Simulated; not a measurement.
C2H9Al: several calculations on one system

**1. Relaxation**

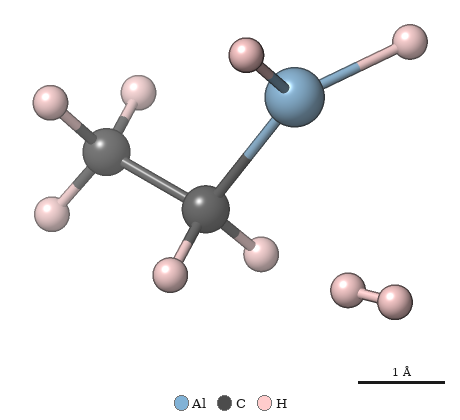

This is the input geometry for a relaxation of C2H9Al. A ball-and-stick model, seen from a free direction.

The run was meant to prepare an end point of a later path (reaction) calculation, from a guessed geometry; whether the relaxed structure still is that end point isn't judged here.

Computed with RKS PBE0/6-31G* in the program.

Input file:
```yaml
crystal:
  periodic: [false, false, false]
  atoms:
    - { symbol: Al, position_ang: [-0.078734, 0.169878, 0.227331] }
    - { symbol: C, position_ang: [0.059219, 0.101613, 2.192204] }
    - { symbol: H, position_ang: [-0.863028, -0.302241, 2.631232] }
    - { symbol: H, position_ang: [0.868047, -0.580892, 2.488554] }
    - { symbol: C, position_ang: [0.340427, 1.49193, 2.794631] }
    - { symbol: H, position_ang: [0.502576, 1.457316, 3.879477] }
    - { symbol: H, position_ang: [1.232328, 1.957772, 2.355667] }
    - { symbol: H, position_ang: [-0.498874, 2.177179, 2.623794] }
    - { symbol: H, position_ang: [1.258215, 0.207987, -0.644486] }
    - { symbol: H, position_ang: [-1.48842, 0.272548, -0.513846] }
    - { symbol: H, position_ang: [-0.292724, -2.529261, 0.750493] }
    - { symbol: H, position_ang: [-0.196132, -1.97753, 1.190647] }
basis:
  gaussian: { orbitals: "6-31G*" }
hamiltonian:
  xc: pbe0
relax:
  f_tol: 0.03
  max_steps: 50
```

Launched with:
```bash
dft run input.yaml --threads 1 --pin off --max-ram 2048MiB --backend cpu --events-out ev --progress --plain --runs-dir out
```

Where does the relaxation end?

Answer. H11 moves most after the best rigid fit: 0.68 Å. Largest moves by element: H 0.68 Å, Al 0.24 Å, C 0.17 Å. Near-neighbour distances that change, for instance: Al1–H11 2.758 → 2.339 Å, H11–H12 0.712 → 0.749 Å, Al1–H12 2.357 → 2.320 Å, Al1–C2 1.971 → 1.976 Å. Over 6 accepted moves (7 points after the start) the energy falls by 12.7 kJ/mol. The largest force component goes from 1.2 to 0.02 eV/Å. The line search rejected the trial step at point 5 of the run, counted from 0. The run took 27 s on 1 thread of Arm Neoverse V1, on a shared host, peak memory 0.13 GiB.

Final geometry:

```xyz
12

Al   -0.0908   -0.0019    0.3881
C     0.0816    0.1544    2.3507
H    -0.8295   -0.2193    2.8376
H     0.9019   -0.4872    2.7019
C     0.3450    1.5985    2.8069
H     0.4446    1.6706    3.8975
H     1.2701    2.0005    2.3756
H    -0.4694    2.2745    2.5177
H     1.2134   -0.0698   -0.5352
H    -1.5180    0.1131   -0.3241
H    -0.3098   -2.3140    0.1097
H    -0.1961   -2.2732    0.8493
```

The end point in the same view:

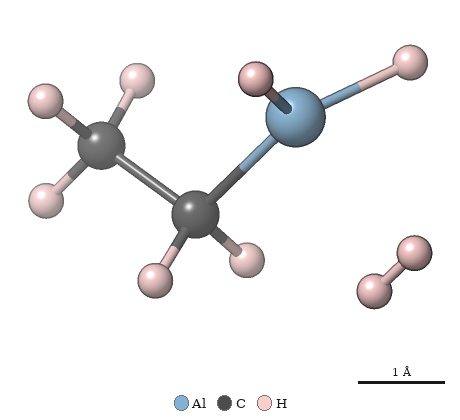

**2. Relaxation**

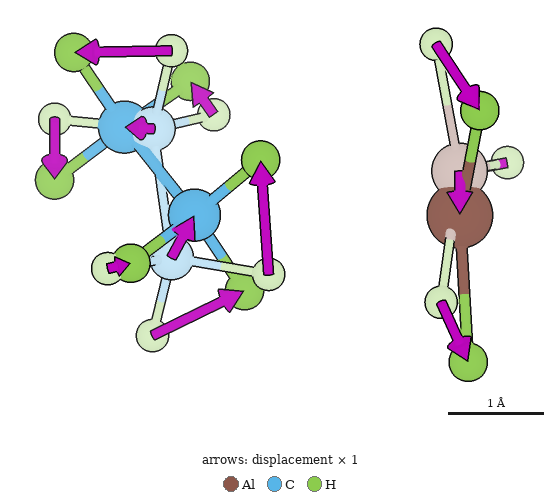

A relaxation of C2H9Al. The starting structure is drawn faded, the final one solid; purple arrows show the displacements, at their true length. The two geometries are superimposed by the best rigid fit.

The picture is a ball-and-stick view, seen at a tilt.

The run was meant to prepare an end point of a later path (reaction) calculation, from a guessed geometry; whether the relaxed structure still is that end point isn't judged here.

All numbers below come from RKS PBE0/6-31G*.

Input file:
```yaml
crystal:
  periodic: [false, false, false]
  atoms:
    - { symbol: Al, position_ang: [-0.183798, -0.243772, -0.379156] }
    - { symbol: C, position_ang: [0.083466, -0.317388, 2.776522] }
    - { symbol: H, position_ang: [-0.858838, -0.524266, 3.295763] }
    - { symbol: H, position_ang: [0.899278, -0.767641, 3.356856] }
    - { symbol: C, position_ang: [0.294994, 1.184414, 2.600634] }
    - { symbol: H, position_ang: [0.342026, 1.670707, 3.582059] }
    - { symbol: H, position_ang: [1.238399, 1.397391, 2.088292] }
    - { symbol: H, position_ang: [-0.50955, 1.678856, 2.042865] }
    - { symbol: H, position_ang: [1.257625, 0.380585, -0.653702] }
    - { symbol: H, position_ang: [-1.494691, 0.591812, -0.725354] }
    - { symbol: H, position_ang: [-0.270174, -1.714439, 0.164959] }
    - { symbol: H, position_ang: [0.044161, -0.88996, 1.825961] }
basis:
  gaussian: { orbitals: "6-31G*" }
hamiltonian:
  xc: pbe0
relax:
  f_tol: 0.03
  max_steps: 50
output:
  orbitals: {}
```

Run as
```bash
dft run input.yaml --threads 1 --pin off --max-ram 2048MiB --backend cpu --events-out ev --progress --plain --runs-dir out
```

### Atoms of which element are displaced furthest, and by how much?

Hydrogen: up to 1.26 Å, against 0.52 Å for carbon.

### Describe the change and its energy.

After 30 accepted moves (32 points after the start) the energy has fallen by 5.18 kcal/mol. Largest force component: 0.47 eV/Å at the start, 0.011 eV/Å at the end. The line search rejected the trial steps at points 21, 31 of the run, counted from 0. The atom that moves furthest after the best rigid fit is H12 (1.26 Å). Largest moves by element: H 1.26 Å, C 0.52 Å, Al 0.47 Å. Some distances before and after: Al1–C2 3.168 → 2.794 Å, Al1–H12 2.309 → 2.261 Å, Al1–H11 1.570 → 1.595 Å, C2–C5 1.527 → 1.521 Å. Bond angles that change, for instance: H3–C2–H12 106.1° → 111.3°, C5–C2–H12 114.4° → 110.2°, C2–C5–H8 113.6° → 111.1°.

**3. Path**

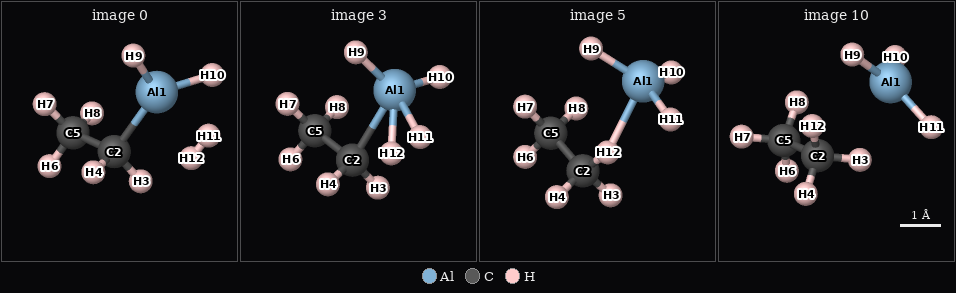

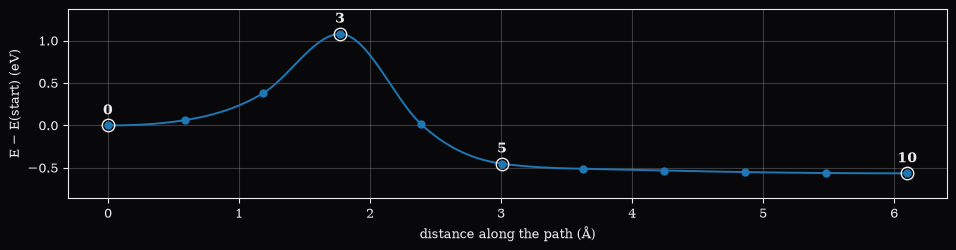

A nudged-elastic-band calculation for C₂H₉Al, made up at the start of C2H7Al and H$_{2}$. Images are numbered from 0 (start) to 10 (end). A ball-and-stick model, seen from a free direction.

Method: RKS PBE0/6-31G*. Run with 9 movable images; climbing image; force threshold 0.05 eV/Å; iteration limit 60; starting path through a guess of the saddle point.

Q: What happens along the path, and what is the barrier?

A: Forward barrier 1.08 eV, backward barrier 1.65 eV, with image 3 at the top; the reaction energy is −0.57 eV. Breaking: Al1–C2 (1.98 → 2.15 at the top → 2.79 Å), H11–H12 (0.75 → 1.07 at the top → 3.06 Å). Forming: Al1–H11 (2.34 → 1.75 at the top → 1.60 Å), C2–H12 (2.87 → 1.50 at the top → 1.11 Å). The band converged in 14 iterations. The largest component of the band force went from 7 to 0.023 eV/Å. The climbing image converged on the top of the path. Its vibrational analysis gives 2 imaginary modes over 30i cm⁻¹, so it isn't confirmed as a transition state.

Limits of the set-up: the start holds two separate molecules, 2.3 Å apart at their closest, whose relative position is a soft coordinate and is computed without a dispersion correction.

Cost: 6.4 min on 1 thread of Arm Neoverse V1, on a shared host, peak memory 0.13 GiB.
